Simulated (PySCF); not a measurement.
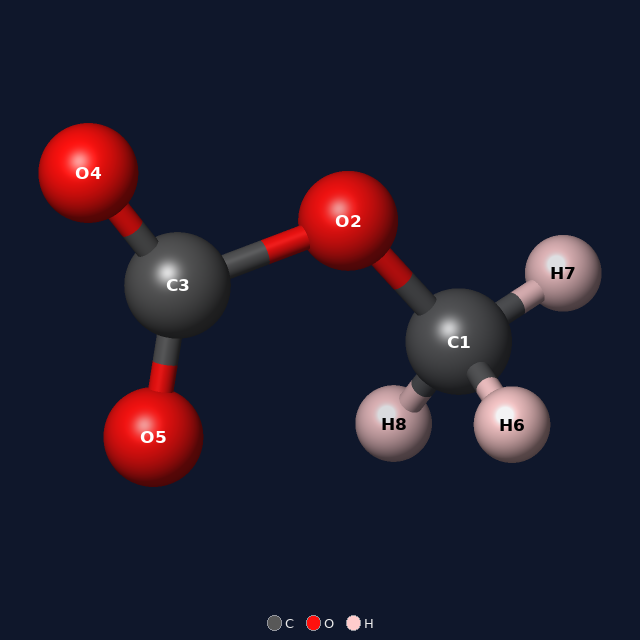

Charge −1, singlet. Geometry: an end point of a reaction path computed with GFN2-xTB. Method: B3LYP/pcJ-1 indirect spin-spin coupling, non-relativistic, gas phase (PySCF 2.14.0). Isotopes: 13C, 1H, 17O.

Give the spin–spin coupling constants of these pairs, with the number of bonds between them: C1/O2, C1/H6, C3/O5, C1/C3, O2/H7, O2/O4, O4/O5, H7/H8, C1/O4, C1/O5, C3/H8.

| pair | bonds apart | J (Hz) |
| --- | --- | --- |
| C1, O2 | 1 | 26.0 |
| C1, H6 | 1 | 139.7 |
| C3, O5 | 1 | 23.5 |
| C1, C3 | 2 | −2.1 |
| O2, H7 | 2 | −13.7 |
| O2, O4 | 2 | 5.2 |
| O4, O5 | 2 | −3.1 |
| H7, H8 | 2 | −9.2 |
| C1, O4 | 3 | −0.7 |
| C1, O5 | 3 | −2.3 |
| C3, H8 | 3 | 2.9 |

Timing: the B3LYP/pcJ-1 indirect spin-spin coupling run behind this (8 atoms in its input) took 13 s of wall time on one thread of AMD EPYC 7B13, with a peak memory of 0.71 GiB. The host was shared with other jobs, which can slow a run.
